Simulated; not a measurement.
# States layer by layer in 2H-ZrCl₂ monolayer

The density of states of 2H-ZrCl₂ monolayer, projected onto the atoms of each layer (PBE-D3(BJ), 36 × 36 k-points in the plane). Symbols along the top name the layers, the dashed line is the valence edge. The brightest or darkest 1 % of values share one colour.

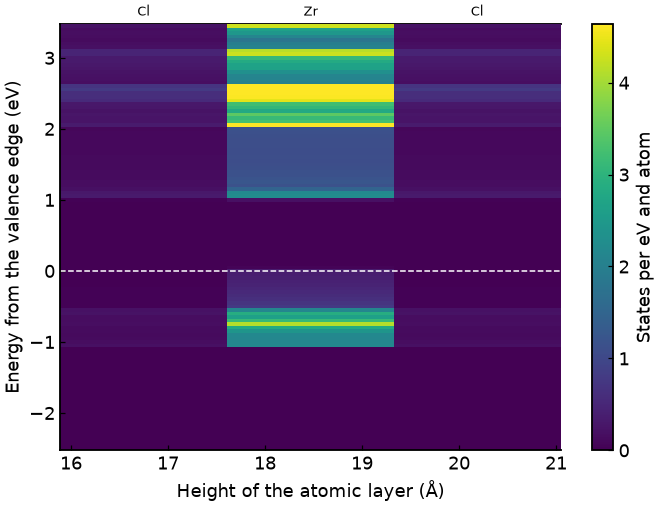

On this mesh of k-points the gap is 0.97 eV, and no layer has states in it. In the top 1 eV of the valence band the Zr layer at 18.5 Å has the most states per atom (1.44 per eV), in the lowest 1 eV of the conduction band the Zr layer at 18.5 Å (1.15). Whether such a sheet can be made isn't tested here.

Unless a measurement is named, the values are calculated.

Measured cost: 26 s on 4 threads of Intel Xeon Platinum 8375C at 2.90GHz (Ice Lake), shared host (SCF, bands and DOS, PBE-D3(BJ), ZrCl2, 3 atoms, k-mesh 36×36×1, cutoff 420 eV).
